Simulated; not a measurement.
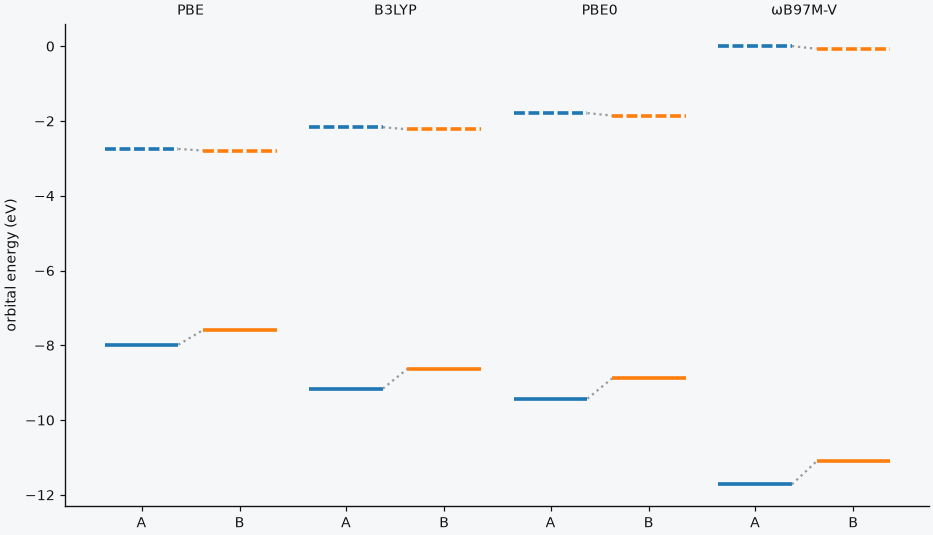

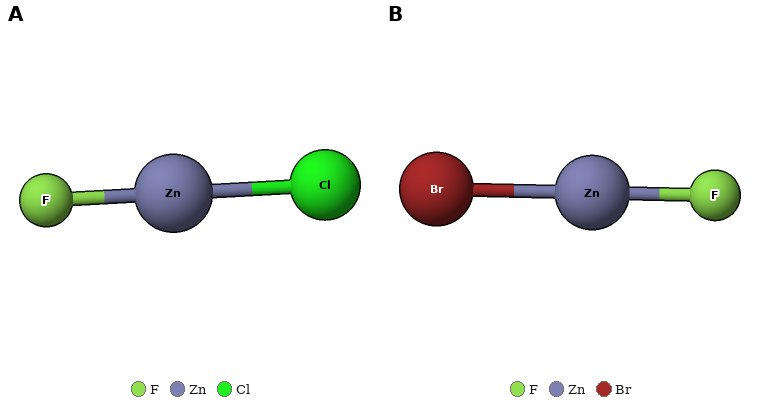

One change: A, ZnClF (SMILES [F][Zn][Cl]), becomes B, ZnBrF (SMILES [F][Zn][Br]). Cl on Zn is replaced by Br. HOMO (solid) and LUMO (dashed) computed in def2-TZVPP at PBE0-D4/def2-TZVP geometries, both minima by their frequencies, gas phase. Empty levels above zero depend strongly on the basis.

What does the change do to HOMO and LUMO?

Answer. PBE: the HOMO rises by 0.39 eV, the LUMO falls by 0.04 eV, and the separation goes from 5.24 to 4.80 eV. B3LYP: the HOMO rises by 0.53 eV, the LUMO falls by 0.06 eV, and the separation goes from 6.99 to 6.41 eV. PBE0: the HOMO rises by 0.54 eV, the LUMO falls by 0.07 eV, and the separation goes from 7.64 to 7.03 eV. ωB97M-V: the HOMO rises by 0.62 eV, the LUMO falls by 0.07 eV, and the separation goes from 11.72 to 11.03 eV.

Do the functionals agree on the effect?

Answer. They agree on the direction for both levels; the HOMO shift lies between 0.39 and 0.62 eV and the LUMO shift between −0.07 and −0.04 eV, while the separations themselves differ by up to 6.5 eV between functionals.
